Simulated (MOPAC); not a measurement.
# PM6-D3H4 run of C2H7Sb (SMILES C[CH2][SbH2])

What is the adiabatic ionisation energy of C2H7Sb at PM6-D3H4? 

The calculation is run with MOPAC 23.2.5.

**1. The system as given**

The species is C2H7Sb (10 atoms), meant as a singlet with charge 0. As SMILES, `C[CH2][SbH2]`. All atoms were displaced at random from a relaxed shape. The run starts from this shape.

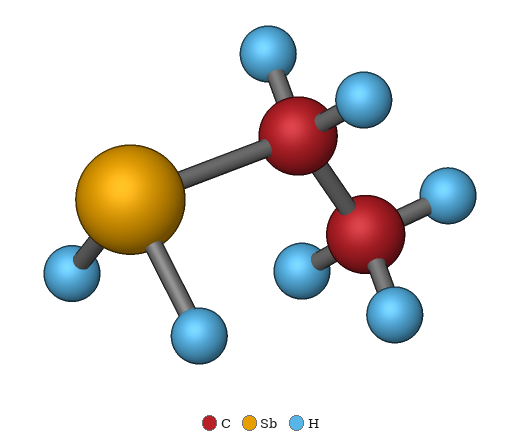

The structure, seen from a chosen angle (carbon red, antimony amber, hydrogen blue).

**2. A structure relaxation at PM6-D3H4**

Input file job.mop:

```
PM6-D3H4 CYCLES=300 CHARGE=0 BONDS EF DISP MULLIK GNORM=0.05 AUX(PRECISION=9) THREADS=1
job C2H7Sb

C     -0.855961     0.427948    -0.594443
C     -0.049077    -0.803112    -0.190975
Sb     1.607846    -0.467290     1.149906
H     -1.661136     0.177278    -1.251494
H     -0.217838     1.169294    -1.106452
H     -1.267815     0.903491     0.300447
H      0.373260    -1.302724    -1.071533
H     -0.707897    -1.537705     0.317992
H      0.715944     0.542652     2.169920
H      2.158440     0.874486     0.249682
```

On the command line:

```
$ mopac job.mop
```

job.out:

```text
MOPAC v23.2.5
PM6-D3H4 CALCULATION RESULTS
[...]
 *  GNORM      - EXIT WHEN GRADIENT NORM DROPS BELOW 0.050
[...]
           Empirical Formula: C2 H7 Sb  =    10 atoms
      MOLECULAR POINT GROUP   :   Cs
[...]
 CYCLE:     1 TIME:   0.008 TIME LEFT:  2.00D  GRAD.:    60.268 HEAT:  31.28914
[...]
 CYCLE:    65 TIME:   0.000 TIME LEFT:  2.00D  GRAD.:     0.049 HEAT:  25.26475
[...]
     SCF FIELD WAS ACHIEVED
[...]
                              SUM =         25.26475 KCAL/MOL = FINAL HEAT OF FORMATION
          TOTAL ENERGY            =       -465.21552 EV
          ELECTRONIC ENERGY       =      -1476.14341 EV
          CORE-CORE REPULSION     =       1010.92789 EV
          COSMO AREA              =        122.58 SQUARE ANGSTROMS
          COSMO VOLUME            =        114.28 CUBIC ANGSTROMS
          GRADIENT NORM           =          0.04870          =       0.01540 PER ATOM
          IONIZATION POTENTIAL    =          8.953407 EV
          HOMO LUMO ENERGIES (EV) =         -8.953  2.709
          NO. OF FILLED LEVELS    =         10
          MOLECULAR WEIGHT        =        152.8273         POINT GROUP:  Cs
[...]
                             CARTESIAN COORDINATES
   1    C       -0.903238202     0.425568546    -0.632578466
   2    C       -0.076691511    -0.790463100    -0.202268775
   3   Sb        1.640505906    -0.457515551     1.172506412
   4    H       -1.722799185     0.085188125    -1.311604896
   5    H       -0.286723243     1.163955018    -1.193438289
   6    H       -1.377089058     0.930635836     0.239304784
   7    H        0.281137684    -1.281860049    -1.144520901
   8    H       -0.795539450    -1.517622679     0.257955732
   9    H        0.814714849     0.465409071     2.362668485
  10    H        2.378833031     0.838187598     0.320436203
           Empirical Formula: C2 H7 Sb  =    10 atoms
[...]
              NET ATOMIC CHARGES AND DIPOLE CONTRIBUTIONS
  ATOM NO.   TYPE          CHARGE      No. of ELECS.   s-Pop       p-Pop       d-Pop
    1          C          -0.375685        4.3757     1.08164     3.29405
    2          C          -0.711448        4.7114     1.10836     3.60309
    3         Sb           0.687922        4.3121     1.52713     2.77749     0.00746
    4          H           0.129923        0.8701     0.87008
    5          H           0.129685        0.8703     0.87031
    6          H           0.129616        0.8704     0.87038
    7          H           0.166359        0.8336     0.83364
    8          H           0.166266        0.8337     0.83373
    9          H          -0.161379        1.1614     1.16138
   10          H          -0.161260        1.1613     1.16126
 DIPOLE           X         Y         Z       TOTAL
 POINT-CHG.     2.317    -1.467     1.506     3.129
 HYBRID        -2.231     2.320    -1.284     3.465
 SUM            0.085     0.853     0.222     0.885
[...]
 * JOB ENDED NORMALLY *
[...]
```

Run time: 0.23 s. Hardware: 1 thread of Arm Neoverse N1, shared host.

Steps, from the record of the run:

| step | energy from the first frame kept (eV) | largest force (eV/Å) |
| --- | --- | --- |
| 0 | 0.0000 | 1.2816 |
| 3 | -0.1676 | 0.8357 |
| 6 | -0.2236 | 0.3688 |
| 9 | -0.2476 | 0.1714 |
| 12 | -0.2578 | 0.1344 |
| 15 | -0.2603 | 0.0523 |
| 18 | -0.2609 | 0.0152 |
| 21 | -0.2610 | 0.0083 |
| 24 | -0.2610 | 0.0073 |
| 27 | -0.2611 | 0.0051 |
| 30 | -0.2611 | 0.0068 |
| 33 | -0.2611 | 0.0077 |
| 36 | -0.2611 | 0.0070 |
| 39 | -0.2612 | 0.0022 |
| 42 | -0.2611 | 0.0017 |
| 45 | -0.2612 | 0.0025 |
| 48 | -0.2612 | 0.0025 |
| 51 | -0.2612 | 0.0039 |
| 54 | -0.2612 | 0.0073 |
| 57 | -0.2612 | 0.0044 |
| 60 | -0.2612 | 0.0013 |
| 63 | -0.2612 | 0.0010 |
| 64 | -0.2612 | 0.0011 |

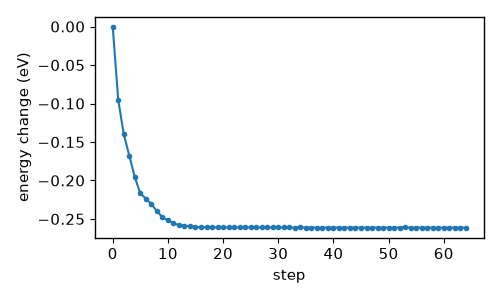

Energy along the run.

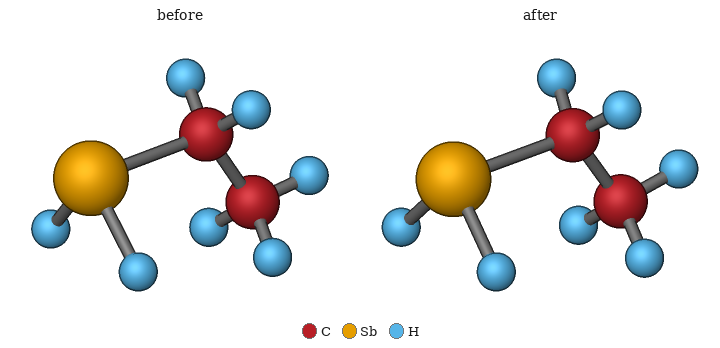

Before and after, at one scale.

After the run. Bond lengths: C1–C2 1.532 Å, C2–Sb3 2.225 Å, C1–H4 1.117 Å, C1–H5 1.113 Å, C1–H6 1.113 Å, C2–H7 1.121 Å, C2–H8 1.121 Å, Sb3–H9 1.718 Å, Sb3–H10 1.718 Å. Some angles: C1–C2–Sb3 118.1°, C1–C2–H7 106.5°, C1–C2–H8 106.5°, Sb3–C2–H7 109.8°, Sb3–C2–H8 109.8°, C2–C1–H4 108.9°, C2–C1–H5 111.7°, C2–C1–H6 111.7°, C2–Sb3–H9 97.9°, C2–Sb3–H10 97.9°.

**3. The doublet cation: a structure relaxation at PM6-D3H4**

Input file calc.mop:

```
CHARGE=1 DOUBLET CYCLES=300 DISP UHF GNORM=0.05 PM6-D3H4 AUX(PRECISION=9) THREADS=1
job C2H7Sb

C     -0.903238 1     0.425569 1    -0.632578 1
C     -0.076692 1    -0.790463 1    -0.202269 1
Sb     1.640506 1    -0.457516 1     1.172506 1
H     -1.722799 1     0.085188 1    -1.311605 1
H     -0.286723 1     1.163955 1    -1.193438 1
H     -1.377089 1     0.930636 1     0.239305 1
H      0.281138 1    -1.281860 1    -1.144521 1
H     -0.795539 1    -1.517623 1     0.257956 1
H      0.814715 1     0.465409 1     2.362668 1
H      2.378833 1     0.838188 1     0.320436 1
```

On the command line:

```
$ mopac calc.mop
```

calc.out:

```text
MOPAC v23.2.5
PM6-D3H4 CALCULATION RESULTS
[...]
 *  GNORM      - EXIT WHEN GRADIENT NORM DROPS BELOW 0.050
[...]
           Empirical Formula: C2 H7 Sb  =    10 atoms
      MOLECULAR POINT GROUP   :   Cs
[...]
 CYCLE:     1 TIME:   0.012 TIME LEFT:  2.00D  GRAD.:    63.133 HEAT:  214.4684
[...]
 CYCLE:    47 TIME:   0.004 TIME LEFT:  2.00D  GRAD.:     0.038 HEAT:  204.8145
[...]
     SCF FIELD WAS ACHIEVED
[...]
                              SUM =        204.81450 KCAL/MOL = FINAL HEAT OF FORMATION
          TOTAL ENERGY            =       -457.43517 EV
          ELECTRONIC ENERGY       =      -1466.72665 EV
          CORE-CORE REPULSION     =       1009.29147 EV
          COSMO AREA              =        121.28 SQUARE ANGSTROMS
          COSMO VOLUME            =        112.22 CUBIC ANGSTROMS
          GRADIENT NORM           =          0.03776          =       0.01194 PER ATOM
          IONIZATION POTENTIAL    =         15.210738 EV
          ALPHA SOMO LUMO (EV)    =        -15.211 -4.076
          BETA  SOMO LUMO (EV)    =        -15.931 -6.369
          NO. OF ALPHA ELECTRONS  =         10
          NO. OF BETA  ELECTRONS  =          9
          MOLECULAR WEIGHT        =        152.8273         POINT GROUP:  C1
[...]
                             CARTESIAN COORDINATES
   1    C       -0.877049384     0.408823657    -0.634907967
   2    C       -0.060811298    -0.813757535    -0.177371277
   3   Sb        1.581463974    -0.387309246     1.133696828
   4    H       -1.705813804     0.039571173    -1.303293379
   5    H       -0.281808786     1.127258400    -1.247068943
   6    H       -1.374376744     0.944803577     0.207814812
   7    H        0.249092960    -1.340686869    -1.135704413
   8    H       -0.820426494    -1.532161660     0.267821094
   9    H        1.041518850     0.117016538     2.669077097
  10    H        2.688037172     0.694690612     0.420789401
           Empirical Formula: C2 H7 Sb  =    10 atoms
[...]
              NET ATOMIC CHARGES AND DIPOLE CONTRIBUTIONS
  ATOM NO.   TYPE          CHARGE      No. of ELECS.   s-Pop       p-Pop       d-Pop
    1          C          -0.390853        4.3909     1.08409     3.30676
    2          C          -0.707313        4.7073     1.10303     3.60428
    3         Sb           1.193951        3.8060     1.25763     2.54146     0.00696
    4          H           0.186023        0.8140     0.81398
    5          H           0.158331        0.8417     0.84167
    6          H           0.157441        0.8426     0.84256
    7          H           0.229907        0.7701     0.77009
    8          H           0.229115        0.7709     0.77088
    9          H          -0.028573        1.0286     1.02857
   10          H          -0.028030        1.0280     1.02803
 DIPOLE           X         Y         Z       TOTAL
 POINT-CHG.     1.321    -0.260     0.930     1.637
 HYBRID        -0.582     0.361    -0.314     0.753
 SUM            0.739     0.101     0.616     0.967
[...]
                    (S**2)  =    0.753023
[...]
 * JOB ENDED NORMALLY *
[...]
```

It took 0.2 s on 1 thread of Arm Neoverse N1, shared host.

Steps, from the record of the run:

| step | energy from the first frame kept (eV) | largest force (eV/Å) |
| --- | --- | --- |
| 0 | 0.0000 | 2.1866 |
| 2 | -0.1877 | 1.4539 |
| 4 | -0.2668 | 1.5782 |
| 6 | -0.3541 | 0.5968 |
| 8 | -0.3819 | 0.2484 |
| 10 | -0.3957 | 0.1735 |
| 12 | -0.4051 | 0.1697 |
| 14 | -0.4101 | 0.0951 |
| 16 | -0.4146 | 0.0873 |
| 18 | -0.4176 | 0.0514 |
| 20 | -0.4183 | 0.0281 |
| 22 | -0.4185 | 0.0163 |
| 24 | -0.4185 | 0.0107 |
| 26 | -0.4186 | 0.0088 |
| 28 | -0.4186 | 0.0069 |
| 30 | -0.4186 | 0.0042 |
| 32 | -0.4186 | 0.0027 |
| 34 | -0.4186 | 0.0022 |
| 36 | -0.4186 | 0.0028 |
| 38 | -0.4186 | 0.0028 |
| 40 | -0.4186 | 0.0013 |
| 42 | -0.4186 | 0.0015 |
| 44 | -0.4186 | 0.0017 |
| 46 | -0.4186 | 0.0007 |

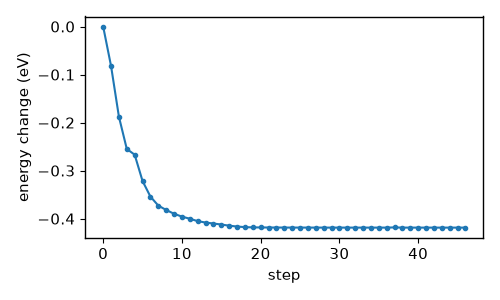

Energy along the run.

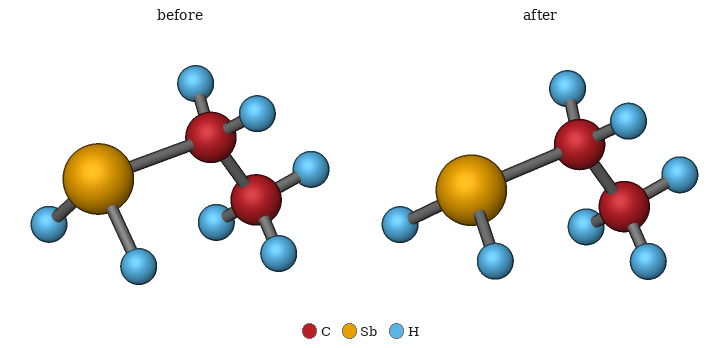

Before and after, at one scale.

After the run. Bond lengths: C1–C2 1.540 Å, C2–Sb3 2.144 Å, C1–H4 1.127 Å, C1–H5 1.116 Å, C1–H6 1.116 Å, C2–H7 1.137 Å, C2–H8 1.136 Å, Sb3–H9 1.704 Å, Sb3–H10 1.704 Å. Some angles: C1–C2–Sb3 115.5°, C1–C2–H7 105.2°, C1–C2–H8 105.3°, Sb3–C2–H7 113.5°, Sb3–C2–H8 113.5°, C2–C1–H4 107.8°, C2–C1–H5 113.0°, C2–C1–H6 113.2°, C2–Sb3–H9 111.5°, C2–Sb3–H10 111.6°.

**4. Outcome**

Level: PM6-D3H4.

```
                                                               quantity           value
                               run 1, PM6-D3H4: total energy at the end    -17.09636 Eh
                                         run 1, PM6-D3H4: dipole moment          0.89 D
                                           run 1, PM6-D3H4: HOMO energy        -8.95 eV
                                           run 1, PM6-D3H4: LUMO energy         2.71 eV
                                         run 1, PM6-D3H4: HOMO–LUMO gap        11.66 eV
                                     run 1, PM6-D3H4: dispersion energy    -2.43 kJ/mol
                                     run 1, PM6-D3H4: heat of formation   25.3 kcal/mol
                                doublet cation: total energy at the end    -16.81043 Eh
                             doublet cation: HOMO energy (over α and β)       -15.21 eV
                             doublet cation: LUMO energy (over α and β)        -6.37 eV
                                      doublet cation: dispersion energy    -2.20 kJ/mol
                                      doublet cation: heat of formation  204.8 kcal/mol
                                                   doublet cation: ⟨S²⟩           0.753
adiabatic ionisation energy (to the doublet cation, no zero-point term)        7.786 eV
```

In words: The adiabatic ionisation energy (to the doublet cation, no zero-point term) is 7.79 eV (751 kJ/mol). The optimisation (run 1, PM6-D3H4) took 64 steps and changed the energy by -0.261 eV. Mulliken charges (run 1, PM6-D3H4) run from -0.90 on C2 to +0.97 on Sb3. The optimisation (doublet cation) took 46 steps and changed the energy by -0.419 eV.
